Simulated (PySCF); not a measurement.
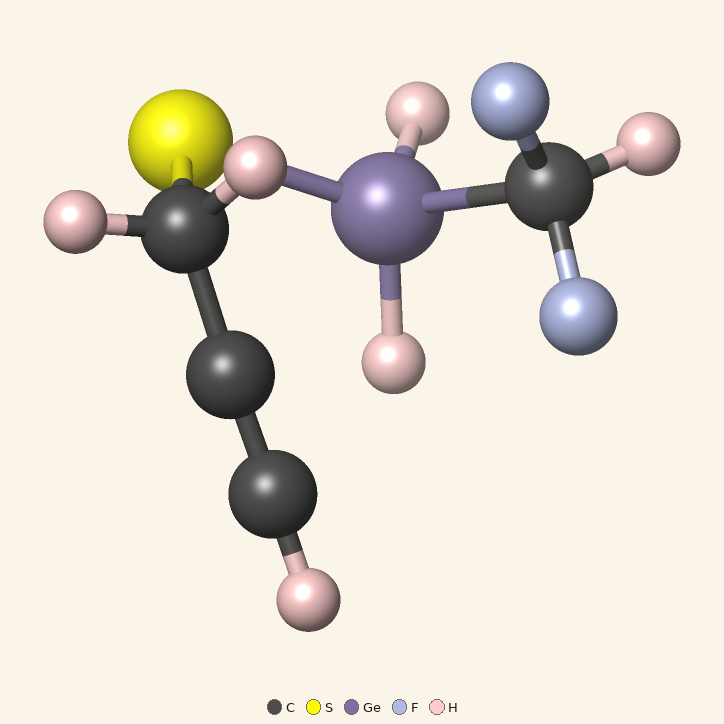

The geometry was computed by an optimisation with GFN2-xTB. No frequency run is at hand to confirm it as a minimum. Properties computed with CAM-B3LYP/def2-SVPD, gas phase (PySCF 2.14.0). Excitations: vertical, linear response.

Predict the main results.

The species is C₄H₆F₂GeS (`C#CC[S][GeH2][CH](F)F`).
- dipole moment: 1.01 D
- HOMO energy (Kohn–Sham orbital): −8.50 eV
- LUMO energy (Kohn–Sham orbital): 0.48 eV
- HOMO–LUMO gap: 8.98 eV
- mean static polarisability: 96.7 bohr³
- lowest vertical singlet excitation: 5.31 eV
- its oscillator strength: 0.005
- brightest of the 8 lowest singlets: 6.97 eV
- its oscillator strength: 0.03

The geometry is semi-empirical. Around Ge such bond lengths and angles can be off by a tenth of an ångström or more and by several degrees, and values that hang on the shape move with them.

Cost: the TDDFT CAM-B3LYP/def2-SVPD run behind this (14 atoms in its input) took 2.4 min on one thread of Arm Neoverse V1, with a peak memory of 1.1 GiB. The host was shared with other jobs.
